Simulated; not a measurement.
# Neighbours in BiH₃, shell by shell

BiH₃ (space group Pm3̄m, No. 221), a = 4.164 Å. This is the relaxed structure, by PBEsol.

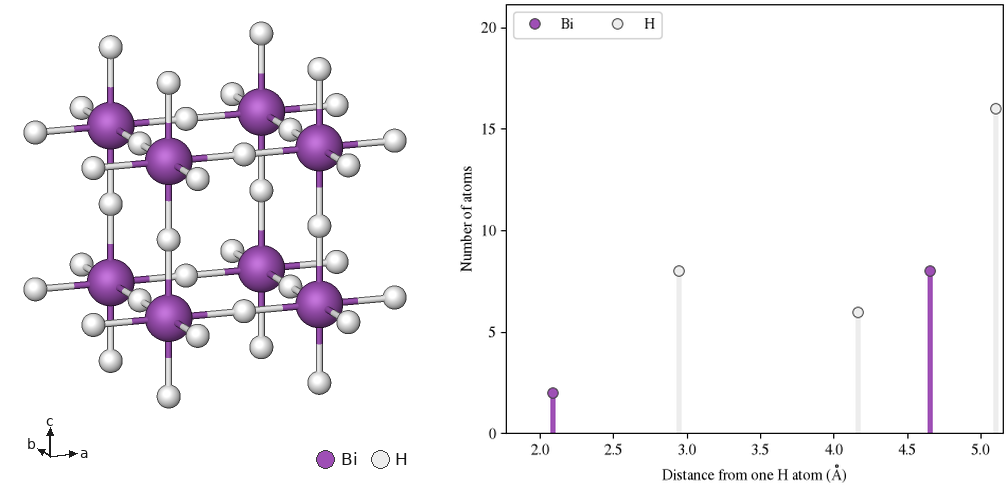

Counting outward from one H, the atoms come in shells: 2 Bi at 2.08 Å, 8 H at 2.94 Å, 6 H at 4.16 Å and 8 Bi at 4.66 Å. These are the distances at which a pair distribution function of the crystal peaks. The nearest other H atoms lie 2.94 Å away, 1.41 times as far as the first shell.

| distance (Å) | element | atoms |
| --- | --- | --- |
| 2.082 | Bi | 2 |
| 2.944 | H | 8 |
| 4.164 | H | 6 |
| 4.656 | Bi | 8 |
| 5.100 | H | 16 |

The structure was constructed for the calculation and doesn't come from an experiment.

Measured cost: 2 s on 4 threads of Arm Neoverse V2, shared host (cell relaxation, PBEsol, BiH3, 4 atoms, k-mesh 10×10×10, cutoff 420 eV).
